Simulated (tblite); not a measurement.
**Run report: C₃H₁₀FPSi₂, geometry relaxation**

The run: geometry relaxation of C₃H₁₀FPSi₂. Method and program: GFN2-xTB geometry optimisation, gas phase (tblite 0.8.0).

It belongs to a series of runs on one base structure; here: H on Si replaced by cPr.

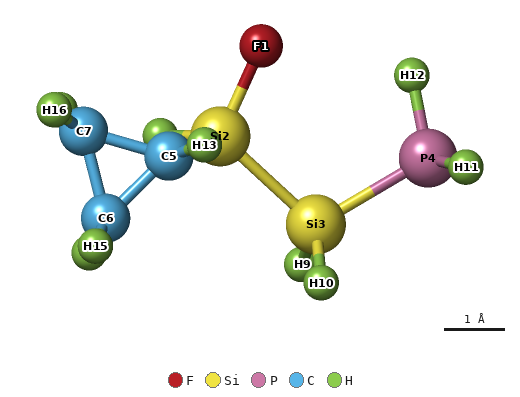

Fig. 1: The structure as given in the input (ball-and-stick view, seen at a tilt; atoms are numbered from 1 in the order of the input).

Summary:

- outcome: converged
- total energy: −605.5020 eV
- hardware: 1 CPU thread, shared host
- wall time: 1 s
- peak memory: 0.18 GiB

Input file:
```
{"job": {"kind": "relax", "xc": "GFN2-xTB", "basis": "xTB"}, "charge": 0, "multiplicity": 1}
F      0.631200     2.056100    -0.650200
Si     0.174900     0.435400    -0.701600
Si     1.972500    -0.833500    -0.278400
P      3.689900     0.535900     0.001700
C     -1.176100     0.205200     0.570300
C     -2.097800    -0.980200     0.477900
C     -2.553300     0.388400    -0.008800
H     -0.401300     0.140800    -2.011900
H      2.262500    -1.714500    -1.406700
H      1.772400    -1.633400     0.929600
H      3.835900     0.671500     1.453900
H      3.381800     1.830700    -0.570200
H     -0.956100     0.613100     1.579500
H     -1.986900    -1.722300    -0.330500
H     -2.560300    -1.328500     1.416000
H     -3.376200     0.799100     0.608200
H     -2.620100     0.548200    -1.088700
```

The first line tells a small driver script what to run in tblite; the rest is the geometry in Å.

Launched with:
```bash
OMP_NUM_THREADS=1 python <driver script> task.json out
```

Log:
```
step      E/eV     max force
  0    -604.63003    1.590
  1    -604.83290    1.358
  2    -605.09516    1.585
  3    -605.20509    1.000
  4    -605.36240    0.659
  5    -605.39064    0.459
  6    -605.41186    0.224
  7    -605.41893    0.219
  8    -605.42770    0.233
  9    -605.43724    0.289
 10    -605.44722    0.209
 11    -605.45440    0.194
 12    -605.45949    0.184
 13    -605.46320    0.168
 14    -605.46609    0.125
 15    -605.46838    0.120
 16    -605.47021    0.095
 17    -605.47164    0.084
 18    -605.47288    0.085
 19    -605.47420    0.088
 20    -605.47558    0.110
 21    -605.47668    0.100
 22    -605.47738    0.057
 23    -605.47789    0.053
 24    -605.47847    0.069
 25    -605.47917    0.069
 26    -605.47978    0.051
 27    -605.48018    0.052
 28    -605.48045    0.041
 29    -605.48070    0.052
 30    -605.48093    0.041
 31    -605.48113    0.044
 32    -605.48133    0.049
 33    -605.48157    0.043
 34    -605.48185    0.043
 35    -605.48209    0.035
 36    -605.48228    0.033
 37    -605.48248    0.037
 38    -605.48275    0.047
 39    -605.48305    0.050
 40    -605.48337    0.045
 41    -605.48370    0.040
 42    -605.48418    0.064
 43    -605.48491    0.082
 44    -605.48581    0.073
 45    -605.48651    0.062
 46    -605.48695    0.047
 47    -605.48728    0.048
 48    -605.48761    0.044
 49    -605.48801    0.049
 50    -605.48836    0.057
 51    -605.48879    0.069
 52    -605.48932    0.070
 53    -605.49034    0.081
 54    -605.49097    0.079
 55    -605.49161    0.082
 56    -605.49194    0.061
 57    -605.49241    0.076
 58    -605.49298    0.083
 59    -605.49386    0.058
 60    -605.49439    0.050
 61    -605.49492    0.040
 62    -605.49514    0.051
 63    -605.49544    0.043
 64    -605.49570    0.040
 65    -605.49667    0.041
 66    -605.49693    0.041
 67    -605.49740    0.044
 68    -605.49783    0.041
 69    -605.49821    0.038
 70    -605.49844    0.032
 71    -605.49859    0.028
 72    -605.49873    0.025
 73    -605.49896    0.032
 74    -605.49918    0.045
 75    -605.49934    0.045
 76    -605.49946    0.029
 77    -605.49957    0.024
 78    -605.49966    0.024
 79    -605.49978    0.030
 80    -605.49990    0.033
 81    -605.50002    0.022
 82    -605.50010    0.015
 83    -605.50015    0.014
 84    -605.50019    0.022
 85    -605.50025    0.029
 86    -605.50036    0.036
 87    -605.50052    0.029
 88    -605.50068    0.028
 89    -605.50081    0.032
 90    -605.50089    0.031
 91    -605.50096    0.025
 92    -605.50105    0.021
 93    -605.50113    0.021
 94    -605.50120    0.019
 95    -605.50126    0.019
 96    -605.50132    0.016
 97    -605.50139    0.015
 98    -605.50146    0.016
 99    -605.50152    0.014
100    -605.50157    0.014
101    -605.50160    0.014
102    -605.50164    0.016
103    -605.50169    0.020
104    -605.50175    0.022
105    -605.50181    0.020
106    -605.50185    0.014
107    -605.50188    0.011
108    -605.50189    0.010
109    -605.50191    0.011
110    -605.50194    0.015
111    -605.50198    0.018
112    -605.50202    0.014
113    -605.50204    0.009
```

Trajectory as extended XYZ (Å, eV, eV/Å), 6 of the 114 frames kept, from step=0 to step=113:
```
17
Properties=species:S:1:pos:R:3:forces:R:3 step=0 energy=-604.63003
F     0.6312    2.0561   -0.6502   -0.5240  -1.2760  -0.1720
Si    0.1749    0.4354   -0.7016   -0.2140   1.1270  -0.1200
Si    1.9725   -0.8335   -0.2784    0.3280   0.0710   0.3810
P     3.6899    0.5359    0.0017    1.5860   0.0290   0.1120
C    -1.1761    0.2052    0.5703   -0.1590   0.4670   0.3730
C    -2.0978   -0.9802    0.4779   -0.4100   0.3300  -0.5840
C    -2.5533    0.3884   -0.0088   -0.7470  -0.5360   0.9190
H    -0.4013    0.1408   -2.0119   -0.0020   0.3550  -0.1290
H     2.2625   -1.7145   -1.4067    0.2080  -0.0870  -0.0110
H     1.7724   -1.6334    0.9296    0.1420  -0.1160   0.0400
H     3.8359    0.6715    1.4539   -0.6760   0.4300  -1.3300
H     3.3818    1.8307   -0.5702   -0.2990  -0.8680   1.1080
H    -0.9561    0.6131    1.5795   -0.3970  -0.3680  -0.6680
H    -1.9869   -1.7223   -0.3305    0.2460   0.2750   0.8540
H    -2.5603   -1.3285    1.4160    0.3850   0.0280  -0.7440
H    -3.3762    0.7991    0.6082    0.7280   0.1490  -0.6600
H    -2.6201    0.5482   -1.0887   -0.1950  -0.0080   0.6290
17
Properties=species:S:1:pos:R:3:forces:R:3 step=23 energy=-605.47789
F     0.5545    2.0091   -0.6979    0.0170  -0.0080   0.0030
Si    0.1595    0.4328   -0.7236    0.0070  -0.0420  -0.0030
Si    2.0687   -0.8051   -0.2556    0.0480   0.0140   0.0150
P     3.9284    0.4304   -0.0082   -0.0010   0.0080   0.0210
C    -1.2462    0.2572    0.5145   -0.0240   0.0140  -0.0030
C    -2.1341   -0.9538    0.4594   -0.0230  -0.0020  -0.0300
C    -2.6681    0.3726    0.0354   -0.0380  -0.0360   0.0060
H    -0.3709    0.2908   -2.0802    0.0140   0.0140  -0.0130
H     2.3977   -1.7250   -1.3554   -0.0330   0.0060   0.0040
H     1.9648   -1.6337    0.9565   -0.0320   0.0110  -0.0250
H     3.7049    0.7316    1.3232   -0.0030  -0.0040   0.0160
H     3.3571    1.6204   -0.4187    0.0230   0.0070  -0.0340
H    -1.0631    0.6504    1.5080    0.0060   0.0000   0.0210
H    -1.9429   -1.6896   -0.3073    0.0120  -0.0210   0.0080
H    -2.4898   -1.3804    1.3864    0.0280   0.0240  -0.0180
H    -3.3899    0.8626    0.6714    0.0160   0.0220   0.0060
H    -2.8375    0.5419   -1.0177   -0.0180  -0.0070   0.0260
17
Properties=species:S:1:pos:R:3:forces:R:3 step=45 energy=-605.48651
F     0.5650    2.0303   -0.6823    0.0060   0.0330   0.0120
Si    0.1600    0.4584   -0.7535   -0.0530  -0.0040   0.0310
Si    2.0549   -0.7788   -0.2448    0.0290  -0.0040  -0.0290
P     3.9560    0.3662    0.0858   -0.0120   0.0180  -0.0110
C    -1.2485    0.2526    0.4809   -0.0110  -0.0230   0.0350
C    -2.1252   -0.9697    0.4615   -0.0040  -0.0110  -0.0110
C    -2.6895    0.3490    0.0553    0.0200   0.0030  -0.0070
H    -0.3470    0.3657   -2.1205   -0.0150  -0.0150  -0.0360
H     2.3836   -1.6833   -1.3547   -0.0030  -0.0350  -0.0170
H     1.8731   -1.6203    0.9450    0.0020  -0.0270   0.0280
H     3.6185    0.8303    1.3446   -0.0240   0.0160   0.0090
H     3.5180    1.5309   -0.5209    0.0250  -0.0130   0.0050
H    -1.0394    0.6396    1.4730   -0.0240   0.0190   0.0110
H    -1.9615   -1.7112   -0.3063    0.0330   0.0140  -0.0180
H    -2.4364   -1.3978    1.4034    0.0190   0.0320   0.0020
H    -3.3879    0.8432    0.7153    0.0210  -0.0190  -0.0140
H    -2.9005    0.5069   -0.9917   -0.0080   0.0180   0.0100
17
Properties=species:S:1:pos:R:3:forces:R:3 step=68 energy=-605.49783
F     0.5716    2.0850   -0.6559    0.0070   0.0050   0.0120
Si    0.1532    0.5176   -0.7492   -0.0170   0.0170   0.0110
Si    2.0138   -0.7786   -0.2519    0.0010  -0.0110  -0.0090
P     3.9187    0.2824    0.2616    0.0100   0.0030   0.0000
C    -1.2392    0.2817    0.4968   -0.0220  -0.0040   0.0040
C    -2.0599   -0.9783    0.4582   -0.0130   0.0040  -0.0020
C    -2.6828    0.3198    0.0741   -0.0130   0.0030  -0.0150
H    -0.3693    0.4473   -2.1133   -0.0060  -0.0010  -0.0110
H     2.3626   -1.6582   -1.3768    0.0070  -0.0050  -0.0030
H     1.7640   -1.6471    0.9074   -0.0010  -0.0360   0.0090
H     3.3562    1.0441    1.2710    0.0120   0.0270  -0.0050
H     3.7747    1.2993   -0.6665   -0.0150  -0.0060   0.0070
H    -1.0483    0.6694    1.4923    0.0070   0.0040  -0.0060
H    -1.8585   -1.6926   -0.3266    0.0100  -0.0120   0.0280
H    -2.3538   -1.4317    1.3929    0.0200  -0.0150   0.0020
H    -3.4010    0.7690    0.7438    0.0090  -0.0030   0.0070
H    -2.9090    0.4830   -0.9678    0.0040   0.0290  -0.0290
17
Properties=species:S:1:pos:R:3:forces:R:3 step=90 energy=-605.50089
F     0.5974    2.0899   -0.5936    0.0110   0.0060   0.0050
Si    0.1576    0.5316   -0.7287   -0.0030  -0.0070   0.0010
Si    2.0004   -0.7999   -0.2449    0.0010   0.0060   0.0030
P     3.8853    0.2792    0.3126    0.0000   0.0110   0.0120
C    -1.2452    0.2947    0.5043    0.0020   0.0080   0.0020
C    -2.0458   -0.9774    0.4667    0.0010   0.0010  -0.0020
C    -2.6850    0.3086    0.0672    0.0110   0.0030  -0.0080
H    -0.3505    0.4976   -2.1003   -0.0070   0.0050   0.0000
H     2.3826   -1.6364   -1.3925   -0.0080   0.0010   0.0010
H     1.7351   -1.7184    0.8742    0.0140   0.0130  -0.0100
H     3.2823    1.1522    1.2033    0.0040  -0.0140  -0.0160
H     3.8148    1.1999   -0.7194   -0.0050  -0.0100   0.0070
H    -1.0659    0.6954    1.4963   -0.0050   0.0030   0.0100
H    -1.8159   -1.6925   -0.3093   -0.0200  -0.0210   0.0120
H    -2.3391   -1.4323    1.4010    0.0040   0.0010  -0.0040
H    -3.4129    0.7515    0.7310    0.0030  -0.0100  -0.0120
H    -2.9020    0.4684   -0.9779   -0.0030   0.0030   0.0000
17
Properties=species:S:1:pos:R:3:forces:R:3 step=113 energy=-605.50204
F     0.6224    2.0812   -0.5325   -0.0040   0.0040   0.0040
Si    0.1613    0.5325   -0.7102    0.0040   0.0070   0.0030
Si    2.0050   -0.8055   -0.2504    0.0020   0.0010  -0.0040
P     3.8831    0.2819    0.3133    0.0050  -0.0060  -0.0020
C    -1.2524    0.2925    0.5101   -0.0010   0.0050  -0.0020
C    -2.0535   -0.9797    0.4816    0.0010   0.0020  -0.0020
C    -2.6848    0.2996    0.0496   -0.0010   0.0000  -0.0010
H    -0.3444    0.5456   -2.0838    0.0040  -0.0060   0.0060
H     2.3789   -1.6281   -1.4102    0.0010  -0.0010  -0.0040
H     1.7594   -1.7364    0.8613   -0.0040   0.0010   0.0040
H     3.2631    1.1754    1.1694    0.0020   0.0000   0.0020
H     3.8308    1.1762   -0.7418   -0.0020   0.0000  -0.0030
H    -1.0899    0.7098    1.4984    0.0010  -0.0040   0.0010
H    -1.8179   -1.7128   -0.2758    0.0030  -0.0010   0.0010
H    -2.3610   -1.4162    1.4201    0.0010   0.0060   0.0010
H    -3.4237    0.7540    0.6926   -0.0050  -0.0060  -0.0040
H    -2.8834    0.4423   -1.0017   -0.0060  -0.0020   0.0000
```

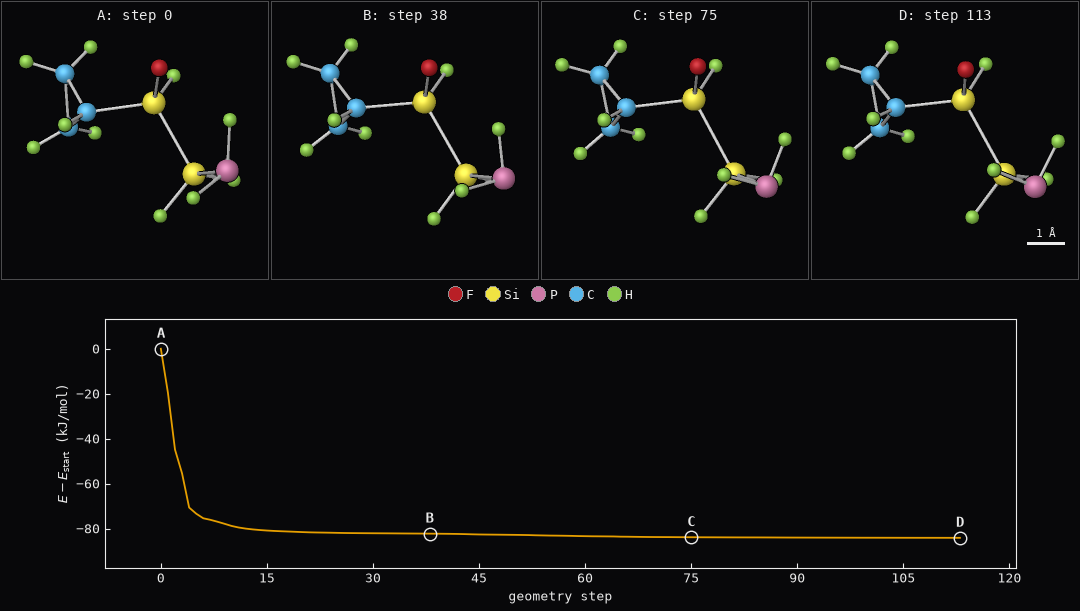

Fig. 2: Frames of the relaxation (ball-and-stick view, seen at a tilt) above the curves, on which the letters mark them (steps are counted from 0).

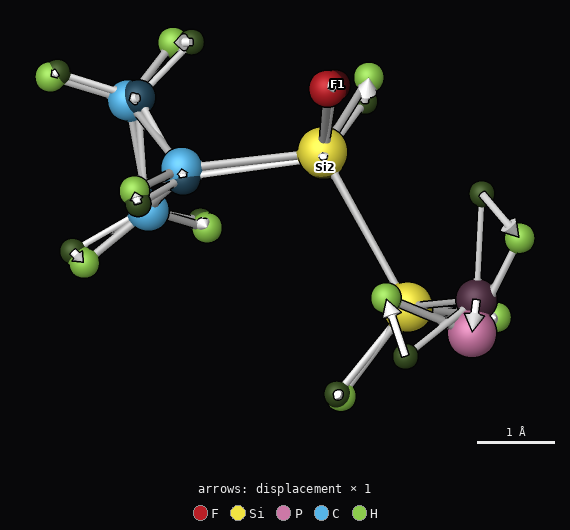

Fig. 3: Start (faint) and end (solid) with the displacements as white arrows, at true length (ball-and-stick view, seen at a tilt). The two geometries are laid on each other by the best rigid fit. The energy falls by 84.1 kJ/mol in 113 geometry steps. The largest force component goes from 1.6 to 0.007 eV/Å. The largest moves after the best rigid fit, 0.81 Å, are those of H11 and H12. By element the largest moves are H 0.81 Å, P 0.45 Å, C 0.17 Å, F 0.13 Å, Si 0.10 Å. Among the contacts that change: Si2–Si3 2.241 → 2.324 Å, P4–H11 1.466 → 1.384 Å, P4–H12 1.449 → 1.384 Å, F1–Si2 1.684 → 1.626 Å. Among the angles that change: H11–P4–H12 109.2° → 92.1°, Si3–P4–H12 109.7° → 95.2°, Si3–P4–H11 105.1° → 95.4°. (Atoms are counted from 1 in the order of the input.)

Hardware: one thread of Intel Xeon Platinum 8488C. The machine was shared with other jobs.
